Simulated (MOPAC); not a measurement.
**CH8N2Si (SMILES CN[SiH2]N): a chain of runs**

Wanted: a structure relaxation (singlet CH8N2Si, MNDOD), then the energy (triplet C, MNDOD), then the energy (doublet H, MNDOD), then the energy (quartet N, MNDOD), then a single-point energy (triplet Si, MNDOD) of CH8N2Si and its partners. 

Program for the calculation: MOPAC 23.2.5.

6 further runs of the same task are left out: 3 that didn't finish, 3 set aside as unsound or not needed.

## (1) Starting point

CH8N2Si has 12 atoms, charge 0, and is taken as a singlet. SMILES: `CN[SiH2]N`. The shape is that of a GFN2-xTB optimisation. This is one conformer, not always the lowest. The run starts from this shape.

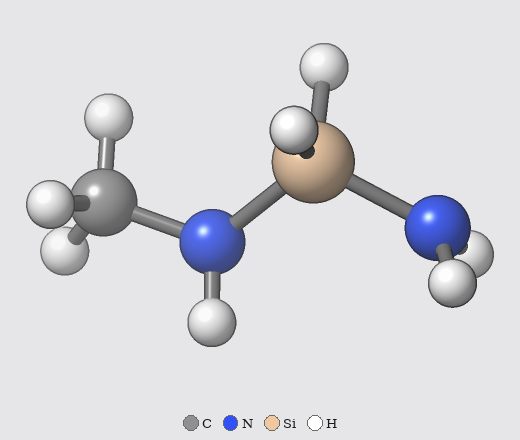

Viewed from a chosen angle; carbon grey, nitrogen blue, silicon light orange, hydrogen white.

## (2) A structure relaxation at MNDOD (run 1)

Input file calc.mop:

```
MNDOD DISP GNORM=0.1 CYCLES=200 AUX(PRECISION=9) THREADS=1
MNDOD optimise
CN[SiH2]N
C     -1.557340 1     0.964740 1     0.582400 1
N     -0.644290 1     0.241210 1    -0.268640 1
Si     0.879940 1    -0.355790 1     0.281500 1
N      1.807780 1    -1.027540 1    -1.004350 1
H     -2.227160 1     1.582290 1    -0.019980 1
H     -0.980840 1     1.613760 1     1.237380 1
H     -2.167380 1     0.304010 1     1.210150 1
H     -1.141490 1    -0.302690 1    -0.959800 1
H      0.807720 1    -1.433730 1     1.277630 1
H      1.596660 1     0.818350 1     0.777250 1
H      1.604980 1    -1.961410 1    -1.318390 1
H      2.021430 1    -0.443200 1    -1.795170 1
```

The run is started by

```
$ mopac calc.mop
```

calc.out:

```text
MOPAC v23.2.5
MNDOD CALCULATION RESULTS
[...]
 *  GNORM      - EXIT WHEN GRADIENT NORM DROPS BELOW 0.100
[...]
           Empirical Formula: C H8 N2 Si  =    12 atoms
      MOLECULAR POINT GROUP   :   C1
[...]
 CYCLE:     1 TIME:   0.000 TIME LEFT:  2.00D  GRAD.:   101.258 HEAT: -18.51151
[...]
 CYCLE:    80 TIME:   0.008 TIME LEFT:  2.00D  GRAD.:     0.098 HEAT: -26.46163
[...]
     SCF FIELD WAS ACHIEVED
[...]
                              SUM =        -26.46163 KCAL/MOL = FINAL HEAT OF FORMATION
          TOTAL ENERGY            =       -743.82759 EV
          ELECTRONIC ENERGY       =      -2416.64811 EV
          CORE-CORE REPULSION     =       1672.82052 EV
          COSMO AREA              =        123.80 SQUARE ANGSTROMS
          COSMO VOLUME            =        111.13 CUBIC ANGSTROMS
          GRADIENT NORM           =          0.09777          =       0.02822 PER ATOM
          IONIZATION POTENTIAL    =         10.357039 EV
          HOMO LUMO ENERGIES (EV) =        -10.357  1.935
          NO. OF FILLED LEVELS    =         13
          MOLECULAR WEIGHT        =         76.1731         POINT GROUP:  C1
[...]
              NET ATOMIC CHARGES AND DIPOLE CONTRIBUTIONS
  ATOM NO.   TYPE          CHARGE      No. of ELECS.   s-Pop       p-Pop       d-Pop
    1          C           0.228677        3.7713     1.20540     2.56593
    2          N          -0.624495        5.6245     1.51630     4.10820
    3         Si           1.135856        2.8641     0.91958     1.55357     0.39099
    4          N          -0.606082        5.6061     1.50220     4.10389
    5          H          -0.023356        1.0234     1.02336
    6          H           0.000186        0.9998     0.99981
    7          H          -0.028042        1.0280     1.02804
    8          H           0.174713        0.8253     0.82529
    9          H          -0.303438        1.3034     1.30344
   10          H          -0.302837        1.3028     1.30284
   11          H           0.175151        0.8248     0.82485
   12          H           0.173667        0.8263     0.82633
 DIPOLE           X         Y         Z       TOTAL
 POINT-CHG.    -0.205     0.222    -0.650     0.717
 HYBRID        -0.043    -0.216    -0.681     0.716
 SUM           -0.248     0.006    -1.331     1.354
[...]
 * JOB ENDED NORMALLY *
[...]
```

It took 0.32 s on 1 thread of Arm Neoverse N1, shared host.

Steps, from the record of the run:

```tsv
step	energy from the first frame kept (eV)	largest force (eV/Å)
0	0.0000	2.8735
4	-0.2359	0.5439
8	-0.2689	0.2950
12	-0.2972	0.4478
16	-0.3165	0.1103
20	-0.3207	0.0571
24	-0.3228	0.0653
28	-0.3254	0.0497
32	-0.3267	0.0397
36	-0.3287	0.1382
40	-0.3340	0.0907
44	-0.3384	0.1592
48	-0.3407	0.0544
52	-0.3425	0.0914
56	-0.3432	0.0302
60	-0.3437	0.0170
64	-0.3438	0.0216
68	-0.3440	0.0223
72	-0.3447	0.0247
76	-0.3447	0.0044
79	-0.3448	0.0019
```

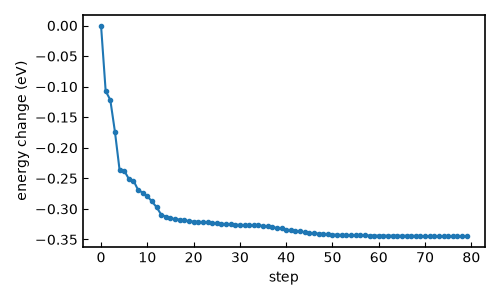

Energy along the run.

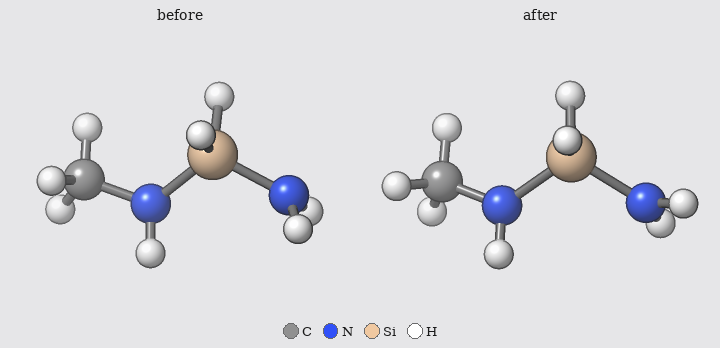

Before and after, at one scale.

After the run. Bond lengths: C1–N2 1.453 Å, N2–Si3 1.775 Å, Si3–N4 1.760 Å, C1–H5 1.118 Å, C1–H6 1.116 Å, C1–H7 1.118 Å, N2–H8 1.006 Å, Si3–H9 1.422 Å, Si3–H10 1.422 Å, N4–H11 1.000 Å, N4–H12 1.000 Å. Some angles: C1–N2–Si3 127.3°, N2–Si3–N4 109.7°, C1–N2–H8 112.4°, Si3–N2–H8 119.8°, N2–C1–H5 110.9°, N2–C1–H6 111.7°, N2–C1–H7 111.7°, N2–Si3–H9 112.8°, N2–Si3–H10 107.2°, N4–Si3–H9 106.5°.

## (3) The C atom: a single-point energy at MNDOD (run 2)

Input file run.mop:

```
MNDOD TRIPLET UHF 1SCF DISP AUX(PRECISION=9) THREADS=1
C, MNDOD

C 0.000000 1 0.000000 1 0.000000 1
```

The run is started by

```
$ mopac run.mop
```

run.out:

```text
MOPAC v23.2.5
MNDOD CALCULATION RESULTS
[...]
           Empirical Formula: C  =     1 atoms
      MOLECULAR POINT GROUP   :   R3
[...]
     SCF FIELD WAS ACHIEVED
[...]
                              SUM =        170.89000 KCAL/MOL = FINAL HEAT OF FORMATION
          TOTAL ENERGY            =       -120.50061 EV
          ELECTRONIC ENERGY       =       -120.50061 EV
          CORE-CORE REPULSION     =          0.00000 EV
          COSMO AREA              =         50.27 SQUARE ANGSTROMS
          COSMO VOLUME            =         33.51 CUBIC ANGSTROMS
          IONIZATION POTENTIAL    =          9.475558 EV
          ALPHA SOMO LUMO (EV)    =         -9.476 -0.256
          BETA  SOMO LUMO (EV)    =        -17.110  0.984
          NO. OF ALPHA ELECTRONS  =          3
          NO. OF BETA  ELECTRONS  =          1
          MOLECULAR WEIGHT        =         12.0110         POINT GROUP:  R3
[...]
                             CARTESIAN COORDINATES
   1    C        0.000000000     0.000000000     0.000000000
           Empirical Formula: C  =     1 atoms
      MOLECULAR POINT GROUP   :   R3
          ALPHA EIGENVALUES
 -21.96974  -9.47556  -9.47556  -0.25556
[...]
              NET ATOMIC CHARGES AND DIPOLE CONTRIBUTIONS
  ATOM NO.   TYPE          CHARGE      No. of ELECS.   s-Pop       p-Pop
    1          C           0.000000        4.0000     2.00000     2.00000
 DIPOLE           X         Y         Z       TOTAL
 POINT-CHG.     0.000     0.000     0.000     0.000
 HYBRID        -0.000     0.000     0.000     0.000
 SUM           -0.000     0.000     0.000     0.000
[...]
                    (S**2)  =    2.000000
[...]
 * JOB ENDED NORMALLY *
[...]
```

It took 0.04 s on 1 thread of Arm Neoverse N1, shared host.

## (4) The H atom: a single-point energy at MNDOD (run 3)

Input file h.mop:

```
DISP 1SCF DOUBLET UHF CHARGE=0 MNDOD THREADS=1 AUX(PRECISION=6)
job H

H 0.000000 1 0.000000 1 0.000000 1
```

Run the same way, it converges to -0.43755 Eh (log not shown).

## (5) The N atom: a single-point energy at MNDOD (run 4)

Input file job.mop:

```
MNDOD QUARTET 1SCF DISP UHF THREADS=1 AUX(PRECISION=6)
N

N      0.000000 +1     0.000000 +1     0.000000 +1
```

Run the same way, it converges to -7.44417 Eh (log not shown).

## (6) The Si atom: the energy at MNDOD (run 5)

Input file run.mop:

```
MNDOD TRIPLET 1SCF DISP UHF AUX(PRECISION=9) THREADS=1
MNDOD energy

Si     0.000000 1     0.000000 1     0.000000 1
```

Run the same way, it converges to -3.00847 Eh (log not shown).

## (7) Outcome

| quantity | value |
| --- | --- |
| run 1, MNDOD: total energy at the end | -27.33516 Eh |
| run 1, MNDOD: dipole moment | 1.35 D |
| run 1, MNDOD: HOMO energy | -10.36 eV |
| run 1, MNDOD: LUMO energy | 1.94 eV |
| run 1, MNDOD: HOMO–LUMO gap | 12.29 eV |
| run 1, MNDOD: heat of formation | -26.5 kcal/mol |
| C atom: total energy | -4.42832 Eh |
| C atom: dipole moment | 0.00 D |
| C atom: HOMO energy (over α and β) | -9.48 eV |
| C atom: LUMO energy (over α and β) | -0.26 eV |
| C atom: heat of formation | 170.9 kcal/mol |
| C atom: ⟨S²⟩ | 2.000 |
| H atom: total energy | -0.43755 Eh |
| H atom: HOMO energy (over α and β) | -11.91 eV |
| H atom: heat of formation | 52.1 kcal/mol |
| H atom: ⟨S²⟩ | 0.750 |
| N atom: total energy | -7.44417 Eh |
| N atom: dipole moment | 0.00 D |
| N atom: HOMO energy (over α and β) | -13.20 eV |
| N atom: heat of formation | 113.0 kcal/mol |
| N atom: ⟨S²⟩ | 3.750 |
| Si atom: total energy | -3.00847 Eh |
| Si atom: dipole moment | 0.00 D |
| Si atom: HOMO energy (over α and β) | -7.21 eV |
| Si atom: LUMO energy (over α and β) | -0.92 eV |
| Si atom: heat of formation | 107.2 kcal/mol |

What this shows: The optimisation (run 1, MNDOD) took 79 steps and changed the energy by -0.345 eV.
